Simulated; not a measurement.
# Stretching a chain: linear Pd chain

Runs of a linear Pd chain, by PBE; each point is a run of its own.

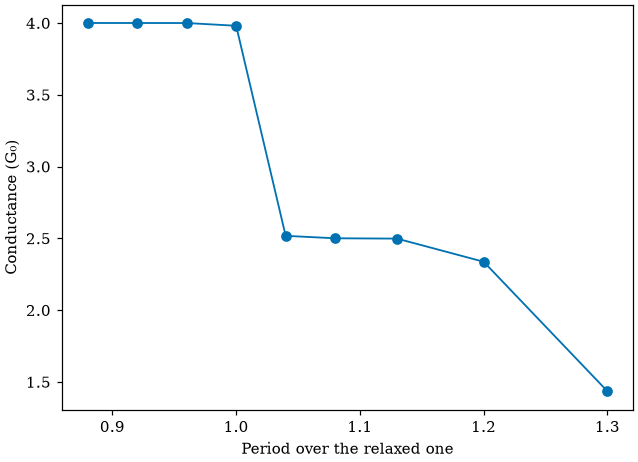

At the relaxed period the conductance is 3.98 G₀; squeezed to 0.88 of it the chain has 4.00 and drawn out to 1.30 it has 1.43. The sizes of the chain's magnetic moments add up to 0.0 μB a cell at 0.88 and 0.6 at 1.3. They change most between 1 and 1.04, from 0.2 to 0.7 μB, where the conductance goes from 3.98 to 2.52 G₀; runs started from other moments may change elsewhere. The atoms stay evenly spaced along the axis here, where a real chain might bend, pair up or break. The values count the open channels of a perfect chain, without contacts. Thermal smearing or an odd number of channels over both spins keeps some of them from being whole numbers.

| Period over the relaxed one | Conductance (G₀) |
| --- | --- |
| 0.88 | 4.00 |
| 0.92 | 4.00 |
| 0.96 | 4.00 |
| 1 | 3.98 |
| 1.04 | 2.52 |
| 1.08 | 2.50 |
| 1.13 | 2.50 |
| 1.2 | 2.34 |
| 1.3 | 1.43 |

Unless a measurement is named, the values are calculated.

Wall times in the study that this comes from, which may hold more runs than are used here (SCF and transmission, PBE, spin-polarised, Pd, 1 atom, cutoff 420 eV), all on 4 threads of Arm Neoverse V2, shared host:

| k-mesh | wall time |
| --- | --- |
| 1×1×38 | 17 s |
| 1×1×36 | 16 s |
| 1×1×35 | 15 s |
| 1×1×34 | 16 s |
| 1×1×32 | 25 s |
| 1×1×31 | 22 s |
| 1×1×30 | 23 s |
| 1×1×28 | 13 s |
| 1×1×26 | 14 s |
